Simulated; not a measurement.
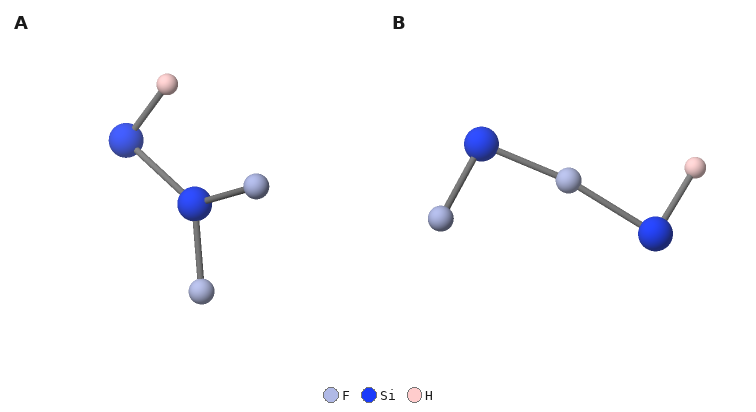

2 stationary structures of one formula. The species has charge −1 and is a spin singlet. Geometries: PBE-D4/def2-SVPD. Electronic energies: PBE-D4/def2-SVPD, without zero-point energy. No frequency run is at hand to confirm each as a minimum.

> Which is lowest in energy, and by how much?

A is lowest (Cs); B lies 2.766 eV above it (Cs).

Of two timed runs behind this (inputs of 5 atoms), the shorter took 35 s of wall time and the longer 44 s, on 2 threads of Arm Neoverse V2. The hosts were shared with other jobs. The program was a development build.
